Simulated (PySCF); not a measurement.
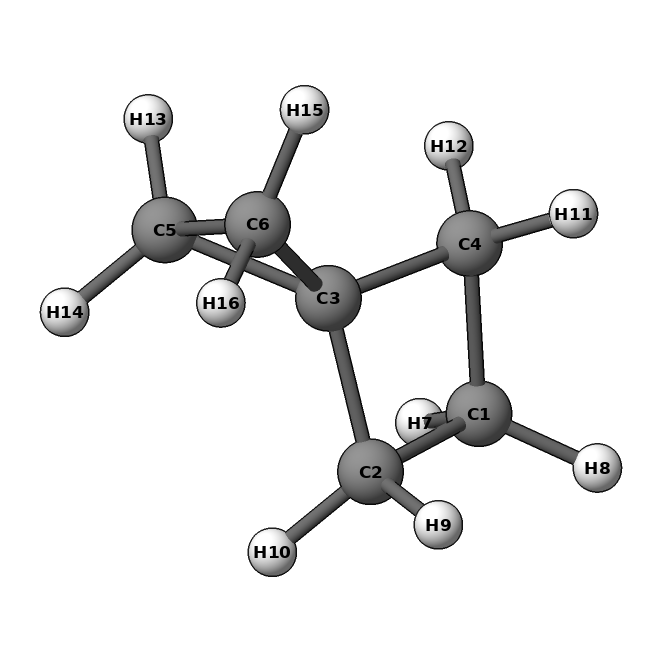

The questions are on isotropic NMR shieldings of the C atoms. The computed structure is the end point of a PBE0-D3(BJ)/def2-SVP optimisation. No frequency run is at hand to confirm it as a minimum. Level of theory: GIAO PBE0/cc-pVTZ NMR shielding, non-relativistic, gas phase (PySCF 2.14.0).

Give the isotropic NMR shieldings of the C atoms atom by atom.

| atom | σ (ppm) |
| --- | --- |
| C1 | 168.6 |
| C2 | 154.6 |
| C3 | 166.4 |
| C4 | 154.6 |
| C5 | 170.2 |
| C6 | 175.3 |

Time and hardware: the PBE0/cc-pVTZ NMR shielding run behind this (16 atoms in its input) took 53 s of wall time on one thread of Arm Neoverse V2, with a peak memory of 1.2 GiB. The host was shared, so the time is rough.
